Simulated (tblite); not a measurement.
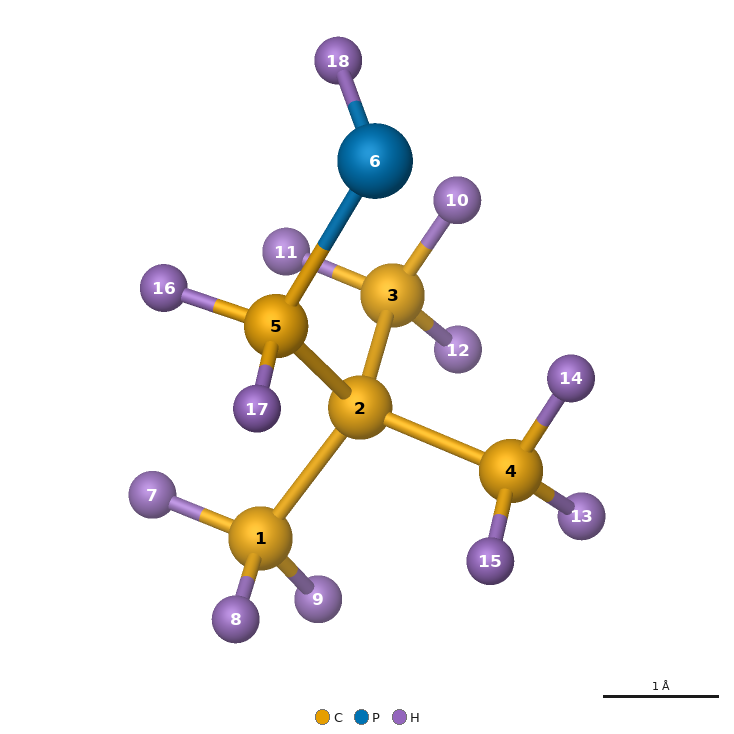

The atoms are numbered. State: charge −1, singlet. The computed structure is the end point of a GFN2-xTB optimisation. A GFN2-xTB frequency run at this geometry shows a minimum.

How are the neighbours of atom 6 arranged?

Answer. P6 has 2 neighbours (C5 at 1.87, H18 at 1.36 Å); the arrangement is bent.

What is the geometry at C5?

Answer. C5 has 4 neighbours (C2 at 1.54, P6 at 1.87, H16 at 1.10, H17 at 1.10 Å); the arrangement is tetrahedral.

Describe the coordination of atom 2.

Answer. C2 has 4 neighbours (C1 at 1.53, C3 at 1.53, C4 at 1.53, C5 at 1.54 Å); the arrangement is tetrahedral.

Describe the coordination of atom 3.

Answer. C3 has 4 neighbours (C2 at 1.53, H10 at 1.09, H11 at 1.09, H12 at 1.09 Å); the arrangement is tetrahedral.

What is the dihedral angle C3–C2–C5–P6?

Answer. 60° in size, that is gauche.

Run time: the GFN2-xTB harmonic vibrations run behind this (18 atoms in its input) took 0.38 s on one thread of Intel Xeon 6975P-C, with a peak memory of 0.18 GiB. The host was shared, so the time is rough.
